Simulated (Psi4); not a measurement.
CH4Zn: excited-state calculation

- system: CH4Zn, SMILES [H][Zn][CH3]
- method: TDHF/aug-cc-pVDZ, RHF (Psi4 1.11)

The geometry comes from this level: GFN2-xTB.

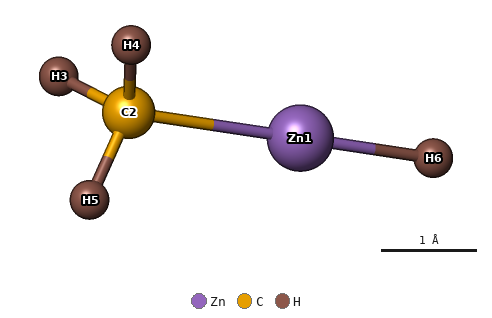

The input geometry (ball-and-stick view, seen at a tilt; atoms are numbered from 1 in the order of the input). Sticks mark near contacts.

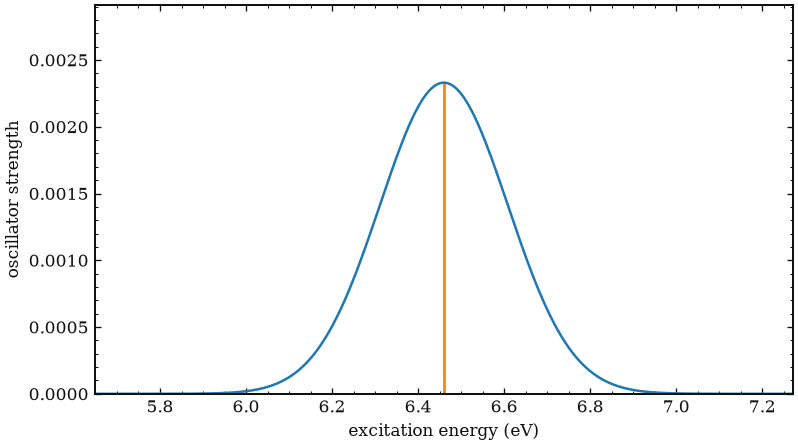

Computed excitations as sticks (degenerate states added up, dark ones marked on the axis), with a Gaussian envelope of 0.35 eV full width at half maximum, scaled to the tallest. Of the 1 states the lowest lies at 6.46 eV (f = 0.002); the strongest line is at 6.46 eV, or 192 nm (f = 0.002).

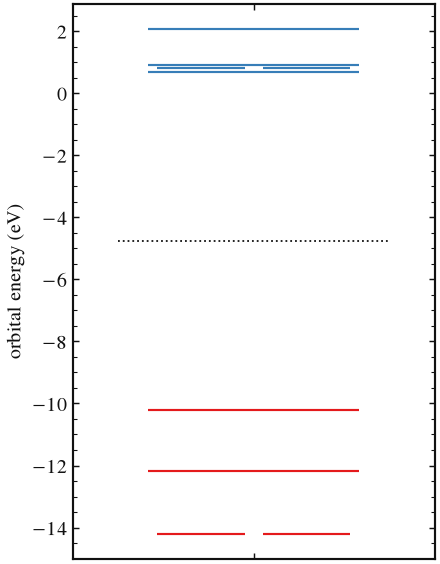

Orbital energies near the frontier; the dotted line parts filled from empty levels, and levels within 0.02 eV of each other stand side by side. Highest filled −10.22 eV, lowest empty 0.69 eV, 10.91 eV apart.

The input that produced these results follows, with the program's output.

### The input (job.in)
```python
memory 1600 mb

molecule mol {
  0 1
  Zn    -0.013990     0.012770    -1.289600
  C      0.002130     0.000530     0.717490
  H     -0.435830     0.896670     1.149410
  H      1.008440    -0.071050     1.121990
  H     -0.552070    -0.838390     1.131540
  H     -0.008670    -0.000540    -2.830840
  symmetry c1
}

set basis aug-cc-pVDZ
set reference rhf
set puream true
set scf_type pk
set save_jk true

from psi4.driver.procrouting.response.scf_response import tdscf_excitations
e_tot, wfn = energy('scf', return_wfn=True)
states = tdscf_excitations(wfn, states=1, tda=False)
```

Launched with:
```bash
psi4 -n 1 job.in job.out
```

### What the program printed
```
Psi4 1.11 release

   => Loading Basis Set <=

    Name: AUG-CC-PVDZ
    Role: ORBITAL
    Keyword: BASIS

         ---------------------------------------------------------
                                   SCF
                              RHF Reference
                        1 Threads,   1525 MiB Core
         ---------------------------------------------------------

  ==> Geometry <==

    Molecular point group: c1
    Full point group: C1

    Geometry (in Angstrom), charge = 0, multiplicity = 1:

       Center              X                  Y                   Z               Mass
    ------------   -----------------  -----------------  -----------------  -----------------
         ZN          -0.003274128618     0.002648482777    -0.373439922897    63.929142010000
         C            0.012845871382    -0.009591517223     1.633650077103    12.000000000000
         H           -0.425114128618     0.886548482777     2.065570077103     1.007825032230
         H            1.019155871382    -0.081171517223     2.038150077103     1.007825032230
         H           -0.541354128618    -0.848511517223     2.047700077103     1.007825032230
         H            0.002045871382    -0.010661517223    -1.914679922897     1.007825032230

  Running in c1 symmetry.

  Rotational constants: A =      5.53029  B =      0.28632  C =      0.28632 [cm^-1]
  Rotational constants: A = 165793.84652  B =   8583.66268  C =   8583.58261 [MHz]
  Nuclear repulsion =   86.865248016351075

  Charge       = 0
  Multiplicity = 1
  Electrons    = 40
  Nalpha       = 20
  Nbeta        = 20

  ==> Algorithm <==

  SCF Algorithm Type is PK.
  DIIS enabled.
  MOM disabled.
  Fractional occupation disabled.
  Guess Type is SAD.
  Energy threshold   = 1.00e-06
  Density threshold  = 1.00e-06
  Integral threshold = 1.00e-12

  ==> Primary Basis <==

  Basis Set: AUG-CC-PVDZ
    Blend: AUG-CC-PVDZ
    Number of shells: 48
    Number of basis functions: 118
    Number of Cartesian functions: 130
    Spherical Harmonics?: true
    Max angular momentum: 3

  ==> Integral Setup <==

  Using in-core PK algorithm.
   Calculation information:
      Number of atoms:                   6
      Number of AO shells:              48
      Number of primitives:            231
      Number of atomic orbitals:       130
      Number of basis functions:       118

      Integral cutoff                 1.00e-12
      Number of threads:                 1

  Performing in-core PK
  Using 49301462 doubles for integral storage.
  We computed 691647 shell quartets total.
  Whereas there are 692076 unique shell quartets.

  ==> DiskJK: Disk-Based J/K Matrices <==

    J tasked:                  Yes
    K tasked:                  Yes
    wK tasked:                  No
    Memory [MiB]:             1144
    Schwarz Cutoff:          1E-12

  Minimum eigenvalue in the overlap matrix is 3.7899530336E-04.
  Reciprocal condition number of the overlap matrix is 4.0443736678E-05.
    Using symmetric orthogonalization.

  ==> Pre-Iterations <==

  SCF Guess: Superposition of Atomic Densities via on-the-fly atomic UHF (no occupation information).

   -------------------------
    Irrep   Nso     Nmo
   -------------------------
     A        118     118
   -------------------------
    Total     118     118
   -------------------------

  ==> Iterations <==

                        Total Energy        Delta E     RMS |[F,P]|

   @RHF iter SAD: -1813.76591945135783   -1.81377e+03   0.00000e+00
   @RHF iter   1: -1816.01408545763684   -2.24817e+00   2.94013e-02 DIIS/ADIIS
   @RHF iter   2: -1767.48139840719068    4.85327e+01   6.30908e-02 DIIS/ADIIS
   @RHF iter   3: -1817.89860319528043   -5.04172e+01   4.44213e-03 DIIS/ADIIS
   @RHF iter   4: -1818.00435590116717   -1.05753e-01   1.45226e-03 DIIS/ADIIS
   @RHF iter   5: -1818.01263690630367   -8.28101e-03   4.25007e-04 DIIS/ADIIS
   @RHF iter   6: -1818.01334671610289   -7.09810e-04   1.10141e-04 DIIS/ADIIS
   @RHF iter   7: -1818.01340253525677   -5.58192e-05   1.20064e-05 DIIS
   @RHF iter   8: -1818.01340558009065   -3.04483e-06   6.80798e-06 DIIS
   @RHF iter   9: -1818.01340602788673   -4.47796e-07   1.42189e-06 DIIS
   @RHF iter  10: -1818.01340607074235   -4.28556e-08   6.79876e-07 DIIS
  Energy and wave function converged.

  ==> Post-Iterations <==

    Orbital Energies [Eh]
    ---------------------

    Doubly Occupied:

       1A   -353.317373     2A    -44.378415     3A    -38.943338
       4A    -38.943337     5A    -38.939350     6A    -11.192020
       7A     -5.653139     8A     -3.858003     9A     -3.858002
      10A     -3.853825    11A     -0.908062    12A     -0.804551
      13A     -0.804542    14A     -0.797589    15A     -0.797587
      16A     -0.790071    17A     -0.521787    18A     -0.521689
      19A     -0.447573    20A     -0.375606

    Virtual:

      21A      0.025202    22A      0.029726    23A      0.029737
      24A      0.033227    25A      0.075589    26A      0.077060
      27A      0.077165    28A      0.095804    29A      0.095873
      30A      0.108588    31A      0.130850    32A      0.156145
      33A      0.156517    34A      0.157911    35A      0.225199
      36A      0.241268    37A      0.259924    38A      0.260245
      39A      0.291518    40A      0.292215    41A      0.304050
      42A      0.323593    43A      0.324213    44A      0.349343
      45A      0.349398    46A      0.419229    47A      0.444658
      48A      0.444677    49A      0.465931    50A      0.498629
      51A      0.499767    52A      0.510410    53A      0.526975
      54A      0.582155    55A      0.611307    56A      0.617267
      57A      0.621187    58A      0.645659    59A      0.646036
      60A      0.673969    61A      0.674512    62A      0.732808
      63A      0.744274    64A      0.744487    65A      0.892306
      66A      0.961398    67A      0.961688    68A      0.995495
      69A      1.057668    70A      1.058705    71A      1.120455
      72A      1.120829    73A      1.168400    74A      1.316810
      75A      1.382694    76A      1.383510    77A      1.495160
      78A      1.545157    79A      1.545511    80A      1.781418
      81A      1.782400    82A      1.791474    83A      1.862608
      84A      1.862651    85A      1.894728    86A      1.904686
      87A      1.932960    88A      1.997303    89A      1.999730
      90A      2.030313    91A      2.100572    92A      2.101207
      93A      2.132176    94A      2.283988    95A      2.285057
      96A      2.374167    97A      2.375002    98A      2.449560
      99A      2.643222   100A      2.684798   101A      2.686126
     102A      2.841946   103A      2.977095   104A      2.977741
     105A      2.980549   106A      3.886443   107A      4.335509
     108A      4.335566   109A      4.509658   110A      4.509787
     111A      4.912531   112A      7.094128   113A      7.097198
     114A      7.155446   115A      7.156343   116A      7.336254
     117A      7.336686   118A      7.658654

    Final Occupation by Irrep:
              A
    DOCC [    20 ]
    NA   [    20 ]
    NB   [    20 ]

  @RHF Final Energy: -1818.01340607074235

   => Energetics <=

    Nuclear Repulsion Energy =             86.8652480163510745
    One-Electron Energy =               -2710.3468474371111370
    Two-Electron Energy =                 805.4681933500179412
    Total Energy =                      -1818.0134060707423487

Computation Completed

Properties will be evaluated at   0.000000,   0.000000,   0.000000 [a0]

Properties computed using the SCF density matrix

 Multipole Moments:

 ------------------------------------------------------------------------------------
     Multipole            Electronic (a.u.)      Nuclear  (a.u.)        Total (a.u.)
 ------------------------------------------------------------------------------------

 L = 1.  Multiply by 2.5417464519 to convert [e a0] to [Debye]
 Dipole X            :         -0.0741181            0.0634662           -0.0106519
 Dipole Y            :          0.0743681           -0.0602647            0.0141034
 Dipole Z            :         -5.2451890            5.3582109            0.1130219
 Magnitude           :                                                    0.1143954

 ------------------------------------------------------------------------------------

	total time  =         45 seconds =       0.75 minutes

******************************************************************************************
**********                               WARNING                                **********
**********       The names of excited state variables changed between 1.5       **********
**********     and 1.6. For a quick solution, remove the symmetry specifier     **********
**********   from the variable name. For full details, see 'Notes on Psivars'   **********
**********                        in the documentation.                         **********
******************************************************************************************

         ---------------------------------------------------------
                         TDSCF excitation energies
         ---------------------------------------------------------

  ==> Options <==

     Residual threshold  : 1.0000e-04
     Initial guess       : denominators
     Reference           : RHF
     Solver type         : RPA (Hamiltonian)

  ==> Requested Excitations <==

      1 singlet states with A symmetry

  ==> Seeking the lowest 1 singlet states with A symmetry

                        Generalized Hamiltonian Solver

  ==> Options <==

    Max number of iterations        = 60
    Eigenvector tolerance           = 1.0000e-04
    Max number of expansion vectors = 200

  => Iterations <=
                              Max[D[value]]     Max[|R|]   # vectors
  HamiltonianSolver iter   1:   2.84822e-01  9.95378e-02      4
  HamiltonianSolver iter   2:   3.56006e-02  7.94591e-02      6
  HamiltonianSolver iter   3:   8.01426e-03  4.87609e-02      8
  HamiltonianSolver iter   4:   2.59707e-03  4.07447e-02     10
  HamiltonianSolver iter   5:   9.93514e-04  2.82502e-02     12
  HamiltonianSolver iter   6:   1.82268e-04  1.33261e-02     14
  HamiltonianSolver iter   7:   3.59847e-05  3.83139e-03     16
  HamiltonianSolver iter   8:   3.56597e-06  1.44314e-03     18
  HamiltonianSolver iter   9:   2.83811e-07  5.07565e-04     20
  HamiltonianSolver iter  10:   3.66753e-08  1.88742e-04     22
  HamiltonianSolver iter  11:   9.06501e-09  1.71228e-04     24
  HamiltonianSolver iter  12:   2.64066e-08  5.16003e-04     26
  HamiltonianSolver iter  13:   2.00349e-07  1.49759e-03     28
  HamiltonianSolver iter  14:   8.65242e-07  3.35873e-03     30
  HamiltonianSolver iter  15:   8.44614e-07  1.36539e-03     32
  HamiltonianSolver iter  16:   1.05321e-07  2.92268e-04     34
  HamiltonianSolver iter  17:   8.65552e-09  8.99370e-05     36      Converged

******************************************************************************************
**********                               WARNING                                **********
**********  Length-gauge rotatory strengths are **NOT** gauge-origin invariant  **********
******************************************************************************************

                                    Excitation Energy         Total Energy        Oscillator Strength             Rotatory Strength
     #   Sym: GS->ES (Trans)        au              eV              au          au (length)    au (velocity)    au (length)    au (velocity)
    ---- -------------------- --------------- --------------- --------------- --------------- --------------- --------------- ---------------
     1        A->A (1 A)       0.23739         6.45979        -1817.77601      0.0023          0.0024          0.0001          0.0001

Contributing excitations and de-excitations
Only contributions with abs(coeff) > 1.00e-01 will be printed:

Excited State    1 (1 A):   0.23739 au   191.93 nm f = 0.0023
  Sums of squares: Xssq =  1.000984e+00; Yssq =  9.839046e-04; Xssq - Yssq =  1.000000e+00
     20a  ->  23a    -0.673770 (45.397%)
     20a  ->  26a    -0.105730 ( 1.118%)
     20a  ->  28a    -0.692610 (47.971%)

******************************************************************************************
**********                               WARNING                                **********
**********       The names of excited state variables changed between 1.5       **********
**********     and 1.6. For a quick solution, remove the symmetry specifier     **********
**********   from the variable name. For full details, see 'Notes on Psivars'   **********
**********                        in the documentation.                         **********
******************************************************************************************

    Psi4 run time: 0:00:53.31
```

### Key numbers

| quantity | value |
| --- | --- |
| outcome | converged |
| total energy | −1818.013406 hartree |
| basis functions | 118 |
| HOMO | −10.22 eV |
| LUMO | 0.69 eV |
| dipole moment | 0.29 D |
| lowest excitation | 6.46 eV |
| hardware | 1 thread of Intel Xeon (Sapphire Rapids), 16 GiB of memory available, shared host |
| wall time | 55 s |
| peak memory | 1.6 GiB |
